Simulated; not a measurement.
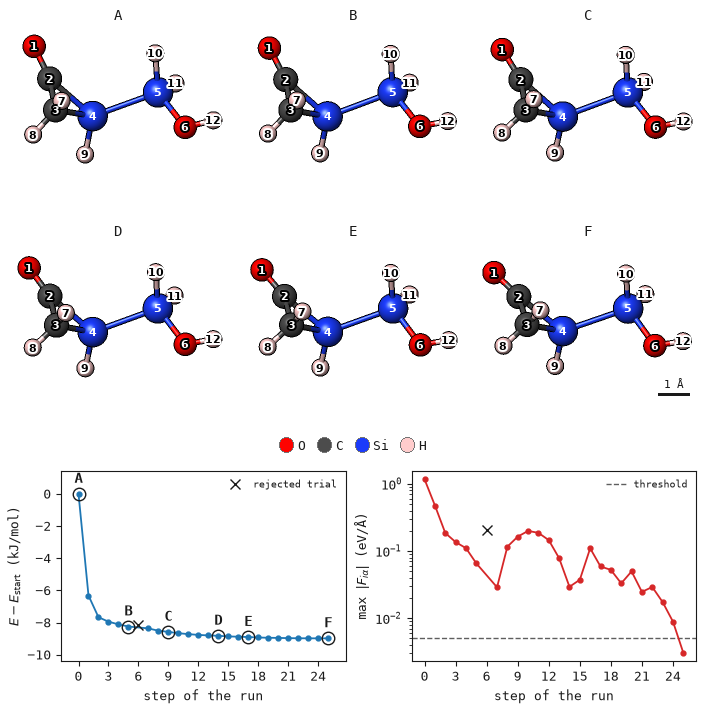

Frames of a relaxation of C$_{2}$H$_{6}$O$_{2}$Si$_{2}$, marked on the history of the run. A ball-and-stick model, seen at a tilt.

The start comes from PBE-D4/def2-SVP.

Level of theory: RKS PBE0-D4/def2-TZVP.

Input file:
```yaml
crystal:
  periodic: [false, false, false]
  atoms:
    - {symbol: O, position_ang: [-3.060558, 0.344189, 0.189549]}
    - {symbol: C, position_ang: [-2.046854, -0.281438, 0.363703]}
    - {symbol: C, position_ang: [-1.132458, -0.667891, 1.465494]}
    - {symbol: Si, position_ang: [-0.309603, -0.868740, -0.292552]}
    - {symbol: Si, position_ang: [1.139038, 0.792039, -1.044218]}
    - {symbol: O, position_ang: [2.664084, 0.521249, -0.370567]}
    - {symbol: H, position_ang: [-0.905853, 0.052297, 2.275471]}
    - {symbol: H, position_ang: [-1.340984, -1.687814, 1.849677]}
    - {symbol: H, position_ang: [-0.008717, -2.309232, -0.597607]}
    - {symbol: H, position_ang: [0.545392, 2.111403, -0.608558]}
    - {symbol: H, position_ang: [1.184389, 0.780222, -2.553835]}
    - {symbol: H, position_ang: [3.349223, 1.158417, -0.642657]}
basis:
  gaussian: {orbitals: def2-TZVP}
hamiltonian: {xc: pbe0, dispersion: d4}
relax: {f_tol: 0.005, max_steps: 150}
```

Command:
```bash
dft run in.yaml --threads 4 --pin off --events-out ev --progress --plain --max-ram 10444MiB
```

Q: What happens along the run?

A: The atom that moves furthest after the best rigid fit is O1 (0.55 Å). By element the largest moves are O 0.55 Å, H 0.41 Å, C 0.11 Å, Si 0.09 Å. Near-neighbour distances that change, for instance: C2–Si4 1.948 → 1.896 Å, C3–Si4 1.951 → 1.912 Å, Si5–O6 1.689 → 1.651 Å, Si5–H10 1.511 → 1.491 Å. Among the angles between lasting bonds that change: Si4–C3–H8 107.3° → 123.9°, Si4–C3–H7 129.8° → 114.9°, C2–Si4–H9 122.4° → 116.9°. Among other motions, torsion angles change about C2–C3 by about 30°. Over 24 accepted moves (25 points after the start) the energy falls by 8.98 kJ/mol. Largest force component: 1.2 eV/Å at the start, 0.0031 eV/Å at the end. The line search rejected the trial step at point 6 of the run, counted from 0. Cost: 94 s on 4 threads of Arm Neoverse V2, on a shared host. From step 0 to 5: O1 moves most (0.07 Å), energy −8.25 kJ/mol. From step 5 to 9: O1 moves most (0.11 Å), energy −0.33 kJ/mol. From step 9 to 14: O1 moves most (0.15 Å), energy −0.24 kJ/mol. From step 14 to 17: O1 moves most (0.11 Å), energy −0.08 kJ/mol. From step 17 to 25: O1 moves most (0.14 Å), energy −0.08 kJ/mol.

| step | E − E(0), kJ/mol | largest force component, eV/Å | note |
| --- | --- | --- | --- |
| 0 | 0.00 | 1.1650 |  |
| 1 | -6.32 | 0.4763 |  |
| 2 | -7.67 | 0.1856 |  |
| 3 | -7.94 | 0.1359 |  |
| 4 | -8.11 | 0.1104 |  |
| 5 | -8.25 | 0.0655 |  |
| 6 | -8.14 | 0.2087 | rejected |
| 7 | -8.36 | 0.0289 |  |
| 8 | -8.51 | 0.1161 |  |
| 9 | -8.58 | 0.1639 |  |
| 10 | -8.66 | 0.1994 |  |
| 11 | -8.72 | 0.1866 |  |
| 12 | -8.77 | 0.1453 |  |
| 13 | -8.80 | 0.0783 |  |
| 14 | -8.82 | 0.0294 |  |
| 15 | -8.86 | 0.0374 |  |
| 16 | -8.88 | 0.1098 |  |
| 17 | -8.90 | 0.0589 |  |
| 18 | -8.93 | 0.0525 |  |
| 19 | -8.95 | 0.0330 |  |
| 20 | -8.96 | 0.0498 |  |
| 21 | -8.97 | 0.0247 |  |
| 22 | -8.98 | 0.0292 |  |
| 23 | -8.98 | 0.0174 |  |
| 24 | -8.98 | 0.0089 |  |
| 25 | -8.98 | 0.0031 |  |
